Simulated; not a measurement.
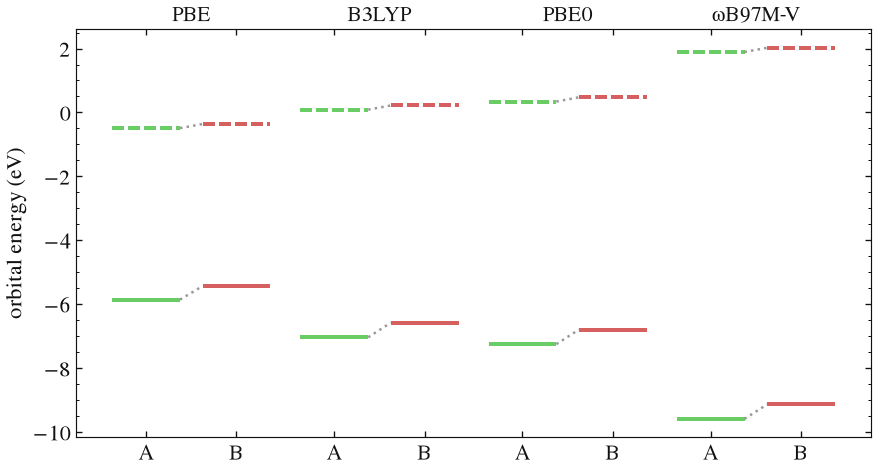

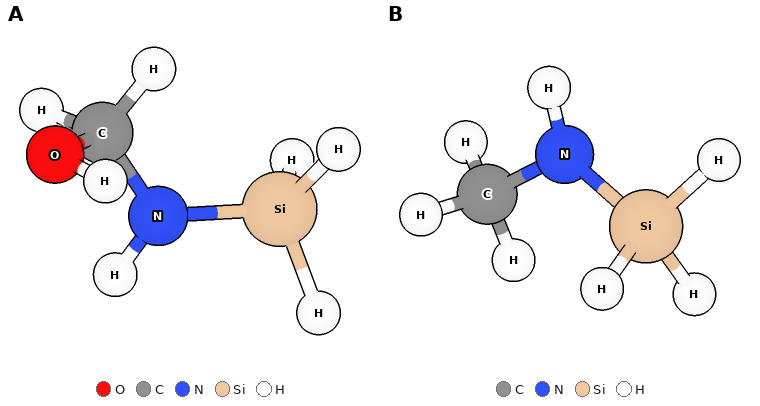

One change: A, CH₇NOSi (SMILES OCN[SiH3]), becomes B, CH₇NSi (SMILES CN[SiH3]). OH on C is replaced by H. HOMO (solid) and LUMO (dashed) computed in def2-TZVPP at PBE0-D4/def2-TZVP geometries, both minima by their frequencies, gas phase. Empty levels above zero depend strongly on the basis.

Question: What does the change do to HOMO and LUMO?

Answer: PBE: the HOMO rises by 0.43 eV, the LUMO rises by 0.13 eV, and the separation goes from 5.36 to 5.07 eV. B3LYP: the HOMO rises by 0.46 eV, the LUMO rises by 0.13 eV, and the separation goes from 7.12 to 6.79 eV. PBE0: the HOMO rises by 0.45 eV, the LUMO rises by 0.13 eV, and the separation goes from 7.59 to 7.27 eV. ωB97M-V: the HOMO rises by 0.46 eV, the LUMO rises by 0.13 eV, and the separation goes from 11.48 to 11.15 eV.

Question: Do the functionals agree on the effect?

Answer: They agree on the direction for both levels; the HOMO shift lies between 0.43 and 0.46 eV and the LUMO shift between 0.13 and 0.13 eV, while the separations themselves differ by up to 6.1 eV between functionals.

Known limits of this run: one conformer of each flexible molecule.
